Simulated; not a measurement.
# Transmission past a defect: (4,1) C nanotube, B in place of one C, part 2 of 4

What does the defect do to the conductance?

DFT PBE, plane waves, PAW; relaxation of a wire's period (the session's first sound run).

So far. Step 2 (Relaxation of atoms and period): The cell's length comes to 6.501 Å with spin left out.

## 3. The perfect wire

This step: DFT PBE, plane waves, PAW; channels and complex bands of a perfect wire.

At the relaxed period the Bloch states of the perfect wire are found at each energy: those that move forward count the open channels, and those that decay describe how a disturbance dies away inside the wire itself. An energy step of 0.035 eV is under the 0.039 eV that the program asks for its thermal average at 300 K.

input.yaml

```yaml
crystal:
  lattice:
    - [10.388, 0.0, 0.0]
    - [0.0, 10.378, 0.0]
    - [0.0, 0.0, 6.5008324045]
  atoms:
    - { symbol: C, position: [0.40933954, 0.657144128, 0.99876104] }
    - { symbol: C, position: [0.681276657, 0.499981485, 0.001232433] }
    - { symbol: C, position: [0.326738777, 0.446494002, 0.070193176] }
    - { symbol: C, position: [0.540329085, 0.67690504, 0.072662976] }
    - { symbol: C, position: [0.336642385, 0.578721075, 0.144095224] }
    - { symbol: C, position: [0.513524561, 0.319014888, 0.14162391] }
    - { symbol: C, position: [0.386946275, 0.358100108, 0.215527682] }
    - { symbol: C, position: [0.679248835, 0.47292257, 0.21305298] }
    - { symbol: C, position: [0.566235136, 0.668904861, 0.284476937] }
    - { symbol: C, position: [0.6130245, 0.358102658, 0.286957036] }
    - { symbol: C, position: [0.350197, 0.602221698, 0.35590148] }
    - { symbol: C, position: [0.663323254, 0.578729179, 0.358381523] }
    - { symbol: C, position: [0.36707619, 0.376555455, 0.427328617] }
    - { symbol: C, position: [0.459634331, 0.676901674, 0.429804984] }
    - { symbol: C, position: [0.318688599, 0.499980677, 0.501232433] }
    - { symbol: C, position: [0.590625716, 0.342818034, 0.49876104] }
    - { symbol: C, position: [0.459636172, 0.323057122, 0.572662976] }
    - { symbol: C, position: [0.67322648, 0.553468159, 0.570193176] }
    - { symbol: C, position: [0.486440695, 0.680947274, 0.64162391] }
    - { symbol: C, position: [0.663322871, 0.421241087, 0.644095224] }
    - { symbol: C, position: [0.320716421, 0.527039592, 0.71305298] }
    - { symbol: C, position: [0.613018981, 0.641862054, 0.715527682] }
    - { symbol: C, position: [0.386940756, 0.641859504, 0.786957036] }
    - { symbol: C, position: [0.433730121, 0.331057301, 0.784476937] }
    - { symbol: C, position: [0.336642002, 0.421232983, 0.858381523] }
    - { symbol: C, position: [0.649768256, 0.397740464, 0.85590148] }
    - { symbol: C, position: [0.540330926, 0.323060488, 0.929804984] }
    - { symbol: C, position: [0.632889066, 0.623406707, 0.927328617] }
kpoints:
  mp_grid: { grid: [1, 1, 13] }
scf:
  occupations: { method: fermi_dirac, width: 0.05 }
hamiltonian:
  xc: pbe
output:
  transmission:
    e_range: [-1.26, 1.26]
    de: 0.035
    kmesh: [1, 1]
    reduced_basis: true
    leads: [[0, 0]]
basis:
  ecutwfc: "350 eV"
```

Run with:

```bash
dft run input.yaml --threads 4 --pin off --max-ram 16384MiB --backend cpu --events-out ev --progress --plain --runs-dir out
```

Numbers of over 12 decimals in the logs are rounded to 6 here.

Log:

```text
Warning: basis.ecutwfc = 350 eV is below the records' recommended 420 eV, and the density's cutoff is lower with it unless basis.ecutrho_ratio is high enough to keep the records' density cutoff: compare with a run at a higher cutoff
[...]
Crystal: 28 atoms, lattice volume = 700.833 Å³
Basis set: ecut = 350 eV, 10419 PW (Γ)
Bands: 84, of which v1, the nominal top of the filled ones, is band 56 counted from 1 (55 counted from 0)
Symmetry: 2 space group operations
[...]
k-points: 7 of 13 (time reversal used)
[...]
SCF iter   1: F=—  HF=-7009.119561 eV  |F-HF|=—  |Δ(HF+E_count)|=         —  Δρ=6.83e-3  dr2=1.99e-1  ethr=1.77e-3  ⟨swp⟩=12.4  Hψ=3811  notcnv=0  defer=88
[...]
SCF iter   6: F=-7009.106599 eV  HF=-7009.106599 eV  |F-HF|=4.12e-8  |Δ(HF+E_count)|=   3.13e-6  Δρ=3.74e-6  dr2=8.36e-8  ethr=8.93e-11  ⟨swp⟩=23.3  Hψ=4357  notcnv=0
SCF 1 converged in 6 iterations: F = -7009.106599 eV  dr2 = 8.36e-8
[...]
transmission: 12 of 12 steps passed
SCF converged after 6 iterations
Free energy (F): -7009.106599 eV
[...]
Internal energy: -7009.082376 eV  (E = F + TS)
E sigma→0 (E₀):  -7009.094487 eV
Entropy (-TS):   -0.024223 eV (-0.865 meV/atom)
Fermi energy:    -0.784973 eV
[...]
--- Band table (eV; the first three rows and the last of 7) ---
  k-point 0: bands = [... 52 lower, -3.1945, -2.0834, -1.1377, -1.1370, 0.7361, 0.7436, 0.7772, 0.7785, ... 24 higher]
  k-point 1: bands = [... 52 lower, -3.1779, -2.1068, -1.4035, -0.8671, 0.2894, 0.5131, 0.7946, 1.0413, ... 24 higher]
  k-point 2: bands = [... 52 lower, -3.0660, -2.1734, -1.6599, -0.6040, -0.1649, 0.2432, 0.5305, 1.3059, ... 24 higher]
  k-point 6: bands = [... 52 lower, -2.5263, -2.5019, -1.4682, -1.1856, -1.0634, -0.9273, 0.7321, 1.0236, ... 24 higher]
--- Transmission ---
  basis      : 793 plane waves across, 12 finite elements along
  points     : 1, standing for a mesh of 1 x 1
  filling    : by the input's occupations and mesh, since the crystals that have channels conduct as metals do. If one of these is a semiconductor, that mesh has misplaced its level
  energies   : 73 from -1.260000 to 1.260000 eV about the Fermi level, 0.035000 eV apart; the leads are filled to 0.000000 eV, and channels, transmission and decay are at 0.000000 eV
  crystal 0  : C28, at the sites [0, 0], period 6.5008 Å: whole cells are its period
    offset         : up to 0.0000 Å between an atom of the period and one for which it stands
    filled         : 18.1 meV over the level at which it is neutral
    channels       : 4.000000e0 a spin
    conductance    : 2.8748e14 S/m² at 300 K; may be off by some 0.0 % by where its bands' edges are placed, 0.0 % from the distance to neutral
```

Wall time 14 min (4 threads of Arm Neoverse V1, shared host); peak memory 7.9 GiB.

Numbers from this step:

| Quantity | Value |
| --- | --- |
| energy at zero smearing | -7009.0945 eV |
| channels at the energy nearest the Fermi level, one spin | 4 |
| conductance of the lead as this run defines it | 4.000 G₀ |
| band gap | 0 eV |

The open channels of the lead, one spin by energy, zero at the Fermi level:

```tsv
energy (eV)	open channels of the lead, one spin
-1.190	2
-1.085	2
-1.015	2
-0.910	2
-0.805	2
-0.700	2
-0.595	2
-0.490	4
-0.385	4
-0.315	4
-0.210	4
-0.105	4
0.000	4
0.105	4
0.210	4
0.315	4
0.385	4
0.490	2
0.595	2
0.700	2
0.805	2
0.910	2
1.015	4
1.085	4
1.190	4
```

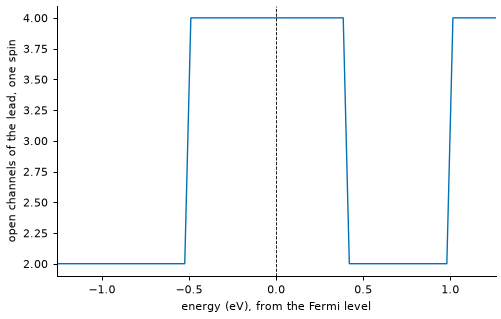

Open channels of the lead, one spin, plotted against energy.

The slowest values at each energy, most degenerate partners merged, listed up to 1.5 1/Å. The Im kz of the slowest decaying states by energy, zero at the Fermi level:

```tsv
energy (eV)	decay 1 (Å⁻¹)	decay 2 (Å⁻¹)	decay 3 (Å⁻¹)	decay 4 (Å⁻¹)
-1.015	0.0872	0.241	0.349	0.430
-0.490	0.350	0.386	0.449	0.490
0.000	0.387	0.411	0.463	0.495
0.490	0.0430	0.392	0.429	0.472
1.015	0.372	0.440	0.478	0.495
```

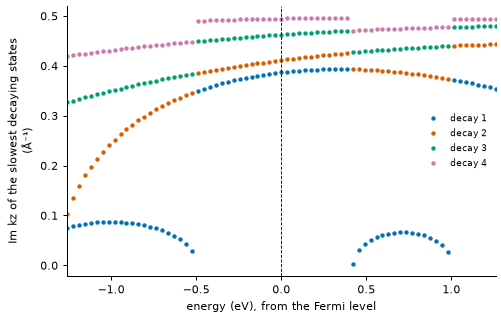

Im kz of the slowest decaying states, plotted against energy.

By hand: the program gives 2.8748 × 10^14 S/m² over the cell's cross-section of 107.81 Å² = 1.078 × 10^-18 m², so one cell conducts 3.099 × 10^-4 S. Divided by G0 = 2e²/h = 7.748 × 10^-5 S this is 4.00 G0, a resistance of 3.23 kΩ.

At the computed energy nearest the Fermi level there are 4 channels a spin, and the thermal average gives 4.00 G₀.

(Part 2 of 4 ends here.)

[Logs are printed without paths, hosts, clocks, repeated set-up lines and the standing remarks that a program may print on its own settings, such as how far it seeks lower states.]

[Hosts, paths, dates, database ids (printed as entryN), source tags and the programs' standing remarks are cut or masked in the printed files.]
